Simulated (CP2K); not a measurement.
**UPBE/TZV2P-MOLOPT-PBE-GTH (core potential) run of SiCl3 (SMILES Cl[Si](Cl)Cl)**

What is the vertical ionisation energy of SiCl3 at UPBE/TZV2P-MOLOPT-PBE-GTH (core potential)? 

Program for the calculation: CP2K 2026.2.

1 further run of the same task is left out (set aside as unsound or not needed).

## Step 1: Starting point

The species is SiCl3 (4 atoms), meant as a doublet with charge 0. As SMILES, `Cl[Si](Cl)Cl`. The coordinates come from a PBE0-D4/def2-TZVP relaxation.

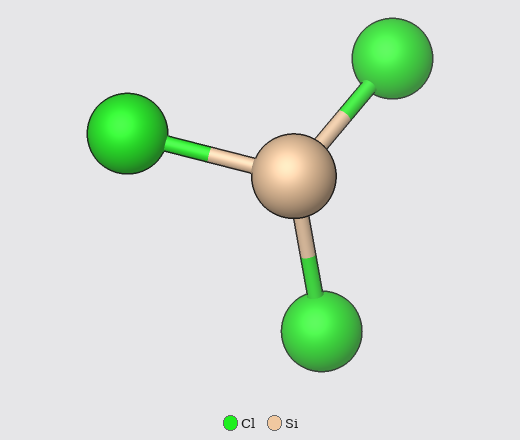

Viewed from a chosen angle; chlorine green, silicon light orange.

## Step 2: A single-point energy at UPBE/TZV2P-MOLOPT-PBE-GTH (core potential)

File molecule.xyz:

```xyz
4

Cl    -1.524800    -0.591600     1.030100
Si     0.116100     0.389400     0.310600
Cl     1.694700    -0.903800     0.219000
Cl    -0.286000     1.105900    -1.559700
```

File job.inp:

```
&GLOBAL
  PROJECT_NAME job
  RUN_TYPE ENERGY
  PRINT_LEVEL MEDIUM
&END GLOBAL

&FORCE_EVAL
  METHOD QS
  &DFT
    BASIS_SET_FILE_NAME BASIS_MOLOPT_UZH
    POTENTIAL_FILE_NAME POTENTIAL_UZH
    CHARGE 0
    MULTIPLICITY 2
    SPIN_POLARIZED T
    &QS
      METHOD GPW
      EPS_DEFAULT 1.0E-10
    &END QS
    ! real-space grids
    &MGRID
      CUTOFF 400
      REL_CUTOFF 50
      NGRIDS 4
    &END MGRID
    &POISSON
      PERIODIC NONE
      POISSON_SOLVER MULTIPOLE
    &END POISSON
    ! self-consistent field
    &SCF
      SCF_GUESS ATOMIC
      EPS_SCF 1.0E-05
      MAX_SCF 40
      &OT ON
        MINIMIZER DIIS
        PRECONDITIONER FULL_ALL
      &END OT
      &OUTER_SCF
        EPS_SCF 1.0E-05
        MAX_SCF 2
      &END OUTER_SCF
    &END SCF
    ! exchange and correlation
    &XC
      &XC_FUNCTIONAL PBE
      &END XC_FUNCTIONAL
    &END XC
    ! extra output
    &PRINT
      &MOMENTS
        PERIODIC F
        REFERENCE COM
        MAX_MOMENT 1
      &END MOMENTS
      &MO_CUBES
        NLUMO 2
        NHOMO -1
        WRITE_CUBE F
      &END MO_CUBES
      &HIRSHFELD OFF
      &END HIRSHFELD
    &END PRINT
  &END DFT
  &SUBSYS
    ! box in angstrom
    &CELL
      ABC [angstrom] 10.2 9 9.6
      PERIODIC NONE
    &END CELL
    &TOPOLOGY
      COORD_FILE_NAME molecule.xyz
      COORD_FILE_FORMAT XYZ
      &CENTER_COORDINATES
      &END CENTER_COORDINATES
    &END TOPOLOGY
    &KIND Cl
      BASIS_SET TZV2P-MOLOPT-PBE-GTH-q7
      POTENTIAL GTH-PBE-q7
    &END KIND
    &KIND Si
      BASIS_SET TZV2P-MOLOPT-PBE-GTH-q4
      POTENTIAL GTH-PBE-q4
    &END KIND
  &END SUBSYS
&END FORCE_EVAL
```

Run with:

```
$ OMP_NUM_THREADS=1 cp2k.psmp -i job.inp -o job.out
```

What it wrote:

```text
CP2K| version string:                                       CP2K version 2026.2
[...]
 GLOBAL| Method name                                                        CP2K
[...]
 GLOBAL| Run type                                                         ENERGY
[...]
 DFT| Spin unrestricted (spin-polarized) Kohn-Sham calculation               UKS
 DFT| Multiplicity                                                             2
[...]
 DFT| Charge                                                                   0
[...]
 FUNCTIONAL| PBE:
 QS| Method:                                                                 GPW
[...]
 QS| Density cutoff [a.u.]:                                                200.0
[...]
 QS| Relative density cutoff [a.u.]:                                        25.0
[...]
                             - Atoms:                                          4
[...]
                             - Spherical basis functions:                    116
[...]
 Number of electrons:                                                         13
[...]
     1 OT DIIS     0.15E+00    2.8     0.04797608       -47.9745196397 -4.80E+01
[...]
    20 OT DIIS     0.15E+00    3.0     0.00000657       -48.9580536705 -8.09E-08
  *** SCF run converged in    20 steps ***
[...]
  Overlap energy of the core charge distribution:               0.00000000301172
  Self energy of the core charge distribution:               -111.36342681719779
  Core Hamiltonian energy:                                     25.36862486635314
  Hartree energy:                                              46.97686856233647
  Exchange-correlation energy:                                 -9.94012028499139
  Total energy:                                               -48.95805367048786
[...]
                     Mulliken Population Analysis
 #  Atom  Element  Kind  Atomic population (alpha,beta) Net charge  Spin moment
       1     Cl       1         3.647099     3.562149    -0.209248     0.084950
       2     Si       2         2.059270     1.314370     0.626360     0.744900
       3     Cl       1         3.646841     3.561813    -0.208654     0.085028
       4     Cl       1         3.646790     3.561669    -0.208459     0.085121
 # Total charge and spin       13.000000    12.000000     0.000000     1.000000
[...]
  Dipole moment [Debye]
    X=  0.1320545E+00 Y=  0.4323238E+00 Z=  0.3308449E+00  Total=      0.5601791
[...]
 WARNING : did not converge in ot_eigensolver
 number of iterations          299  exceeded maximum
 current gradient / target gradient   1.4533910590590470E-005  /    1.0000000000000001E-005
[...]
 HOMO - LUMO gap [eV] :    3.873794
 ENERGY| Total FORCE_EVAL ( QS ) energy [hartree]            -48.958053670487864
[...]
```

Wall time 68 s (1 thread of Intel Xeon Platinum 8223CL at 3.00GHz (Skylake/Cascade Lake), shared host); peak memory 0.98 GiB.

## Step 3: The singlet cation at the same level

File calc.inp:

```
&FORCE_EVAL
 METHOD QS
 &DFT
  BASIS_SET_FILE_NAME BASIS_MOLOPT_UZH
  POTENTIAL_FILE_NAME POTENTIAL_UZH
  CHARGE 1
  MULTIPLICITY 1
  # Quickstep
  &QS
   METHOD GPW
   EPS_DEFAULT 1.0E-10
  &END
  &MGRID
   CUTOFF 400
   REL_CUTOFF 50
   NGRIDS 4
  &END
  # cluster boundary conditions
  &POISSON
   PERIODIC NONE
   POISSON_SOLVER MULTIPOLE
  &END
  # self-consistent field
  &SCF
   SCF_GUESS ATOMIC
   EPS_SCF 1.0E-06
   MAX_SCF 80
   ADDED_MOS 3
   &DIAGONALIZATION
    ALGORITHM STANDARD
   &END
   &MIXING
    METHOD BROYDEN_MIXING
    ALPHA 0.3
    NBUFFER 8
   &END
  &END
  &XC
   &XC_FUNCTIONAL PBE
   &END
  &END
  # extra output
  &PRINT
   &MOMENTS
    PERIODIC F
    REFERENCE COM
    MAX_MOMENT 1
   &END
   &MO ON
    ENERGIES T
    OCCUPATION_NUMBERS T
    NDIGITS 6
    &EACH
     QS_SCF 0
    &END
    ADD_LAST NUMERIC
   &END
   &HIRSHFELD OFF
   &END
  &END
 &END
 &SUBSYS
  # vacuum box
  &CELL
   ABC [angstrom] 10.2 9 9.6
   PERIODIC NONE
  &END
  &COORD
   Cl    -1.524800    -0.591600     1.030100
   Si     0.116100     0.389400     0.310600
   Cl     1.694700    -0.903800     0.219000
   Cl    -0.286000     1.105900    -1.559700
  &END
  &TOPOLOGY
   &CENTER_COORDINATES
   &END
  &END
  &KIND Cl
   BASIS_SET TZV2P-MOLOPT-PBE-GTH-q7
   POTENTIAL GTH-PBE-q7
  &END
  &KIND Si
   BASIS_SET TZV2P-MOLOPT-PBE-GTH-q4
   POTENTIAL GTH-PBE-q4
  &END
 &END
&END

&GLOBAL
 PROJECT_NAME calc
 RUN_TYPE ENERGY
 PRINT_LEVEL MEDIUM
&END
```

Run with:

```
$ OMP_NUM_THREADS=1 cp2k.psmp -i calc.inp -o calc.out
```

What it wrote:

```text
CP2K| version string:                                       CP2K version 2026.2
[...]
 GLOBAL| Method name                                                        CP2K
[...]
 GLOBAL| Run type                                                         ENERGY
[...]
 DFT| Spin restricted Kohn-Sham (RKS) calculation                            RKS
 DFT| Multiplicity                                                             1
[...]
 DFT| Charge                                                                   1
[...]
 FUNCTIONAL| PBE:
 QS| Method:                                                                 GPW
[...]
 QS| Density cutoff [a.u.]:                                                200.0
[...]
 QS| Relative density cutoff [a.u.]:                                        25.0
[...]
                             - Atoms:                                          4
[...]
                             - Spherical basis functions:                    116
[...]
 Number of electrons:                                                         24
[...]
     1 NoMix/Diag. 0.30E+00    1.6     0.63837516       -48.3827557216 -4.84E+01
[...]
    19 Broy./Diag. 0.30E+00    2.1     0.00000090       -48.6294714063 -2.03E-06
  *** SCF run converged in    19 steps ***
[...]
  Overlap energy of the core charge distribution:               0.00000000301172
  Self energy of the core charge distribution:               -111.36342681719779
  Core Hamiltonian energy:                                     24.90701069679285
  Hartree energy:                                              47.42550632678327
  Exchange-correlation energy:                                 -9.59856161573913
  Total energy:                                               -48.62947140634907
[...]
                     Mulliken Population Analysis
 #  Atom  Element  Kind  Atomic population                           Net charge
       1     Cl       1          6.964541                              0.035459
       2     Si       2          3.107040                              0.892960
       3     Cl       1          6.964647                              0.035353
       4     Cl       1          6.963773                              0.036227
 # Total charge                             24.000000                  1.000000
[...]
  Dipole moment [Debye]
    X=  0.4069533E+00 Y=  0.1394994E+01 Z=  0.1081696E+01  Total=      1.8115421
 ENERGY| Total FORCE_EVAL ( QS ) energy [hartree]            -48.629471406349069
[...]
```

Wall time 41 s (1 thread of Intel Xeon Platinum 8223CL at 3.00GHz (Skylake/Cascade Lake), shared host); peak memory 1.3 GiB.

## Step 4: Outcome

Level: UPBE/TZV2P-MOLOPT-PBE-GTH (core potential).

| quantity | value |
| --- | --- |
| doublet SiCl3: total energy | -48.95805 Eh |
| doublet SiCl3: dipole moment | 0.56 D |
| doublet SiCl3: HOMO energy (highest over α and β) | -5.87 eV |
| doublet SiCl3: LUMO energy (lowest over α and β) | -4.05 eV |
| doublet SiCl3: ⟨S²⟩ | 0.753 |
| singlet cation: total energy | -48.62947 Eh |
| singlet cation: HOMO energy | -13.73 eV |
| singlet cation: LUMO energy | -11.81 eV |
| singlet cation: HOMO–LUMO gap | 1.92 eV |
| vertical ionisation energy (to the singlet cation) | 8.941 eV |

What this shows: Removing an electron at fixed nuclei costs 8.94 eV (206 kcal/mol). Only the singlet of the ionised species was computed; a triplet could lie lower.
